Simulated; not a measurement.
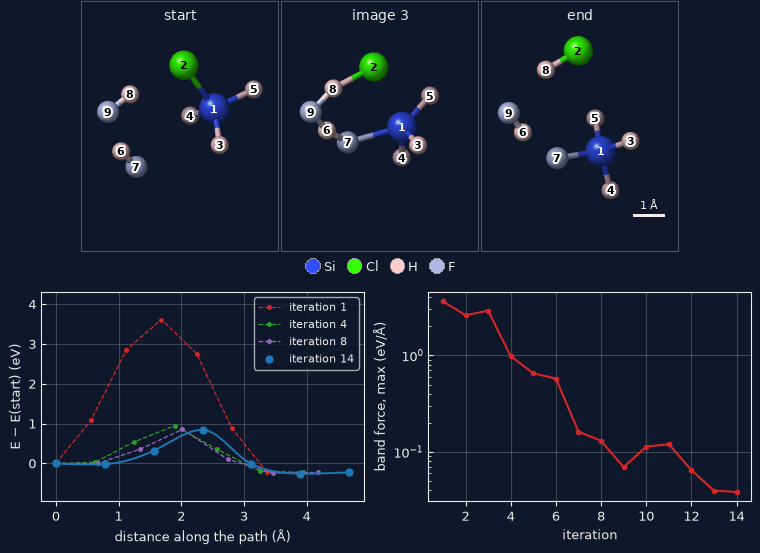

NEB run on SiH$_{5}$ClF$_{2}$. Images are numbered from 0 (start) to 6 (end). The plot follows the band through its iterations. The picture is a ball-and-stick view, seen at a tilt.

Computed with an electronic-structure code, RKS PBE0-D4/def2-SVP.

Input
```yaml
crystal:
  periodic: [false, false, false]
  atoms:
    - {symbol: Si, position_ang: [0.046195, 1.260827, -0.827881]}
    - {symbol: Cl, position_ang: [1.773643, 0.182688, -0.343755]}
    - {symbol: H, position_ang: [-0.852494, 0.354011, -1.565385]}
    - {symbol: H, position_ang: [-0.531197, 1.769229, 0.429658]}
    - {symbol: H, position_ang: [0.525013, 2.365222, -1.688880]}
    - {symbol: H, position_ang: [-0.969271, -1.454427, 1.139544]}
    - {symbol: F, position_ang: [-1.649005, -0.845113, 0.936546]}
    - {symbol: H, position_ang: [1.074867, -1.489880, 0.727817]}
    - {symbol: F, position_ang: [0.582450, -2.142557, 1.192437]}
basis:
  gaussian: {orbitals: def2-SVP}
hamiltonian: {xc: pbe0, dispersion: d4}
neb:
  images: 5
  climbing: true
  max_iterations: 40
  initial_path: idpp
  final_atoms:
    - {symbol: Si, position_ang: [-0.734110, 1.244252, -0.508992]}
    - {symbol: Cl, position_ang: [2.197846, -1.100845, -0.768642]}
    - {symbol: H, position_ang: [-0.707981, 0.526332, -1.798847]}
    - {symbol: H, position_ang: [-1.870995, 2.188934, -0.436791]}
    - {symbol: H, position_ang: [0.546304, 1.913559, -0.205142]}
    - {symbol: H, position_ang: [-0.287359, -1.253928, 1.320768]}
    - {symbol: F, position_ang: [-1.001476, 0.143707, 0.659331]}
    - {symbol: H, position_ang: [1.593070, -1.681594, 0.215559]}
    - {symbol: F, position_ang: [0.264901, -1.980416, 1.522855]}
```

Run as
```bash
dft run in.yaml --threads 4 --pin off --events-out ev --progress --plain --max-ram 9574MiB
```

> Judge this run.

The run is converged, with reservations. The band converged in 14 iterations. The largest component of the band force went from 3.6 to 0.039 eV/Å. The climbing image converged on the top of the path. The largest force component is 0.23 eV/Å at the start and 0.65 eV/Å at the end; unless such forces sit on atoms held in place, that end is no minimum, and the barrier measured from it can be far off. The first iteration put the highest image at 3.62 eV. The energy climbs by 0.84 eV to image 3 and then falls by 1.07 eV, so the end point sits at −0.22 eV. Image 5 lies below both ends, at −0.26 eV, so an end isn't at the bottom of its valley.

The run took 2.3 min on 4 threads of Intel Xeon @ 2.70GHz (shared host).
